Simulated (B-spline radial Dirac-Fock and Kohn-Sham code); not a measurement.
The seaborgium atom. The calculation used Dirac partial waves in the static Dirac–Fock field with Furness–McCarthy exchange, no polarisation or absorption (a B-spline radial atomic code).

Predict the main features of the following plot. Integrated elastic and transport cross sections for electrons against energy.

The elastic and first transport cross sections are 44.1 and 8.58 bohr² at 85.4 eV, 5.28 and 0.468 bohr² at 5.83 keV and 0.902 and 0.00487 bohr² at 148 keV. Their ratio goes from 5.1 through a lowest value of 3.5 at 344 eV and then grows to 190 as the scattering turns forward. The model is rough under about 200 eV.

The computed plot:

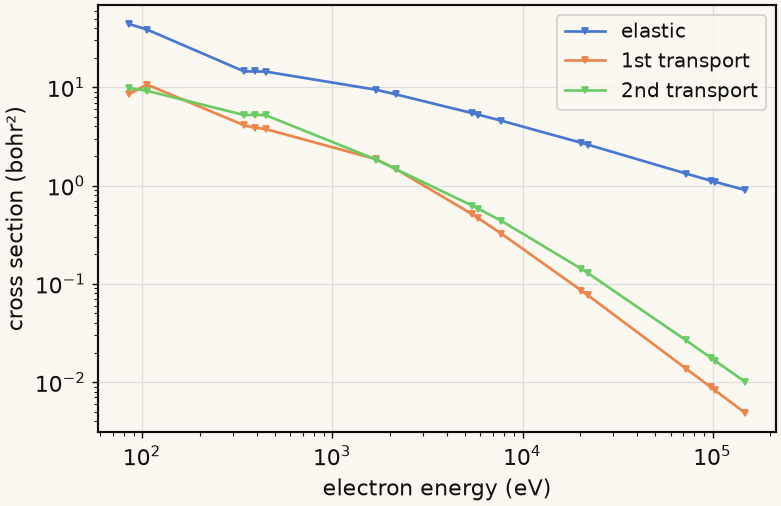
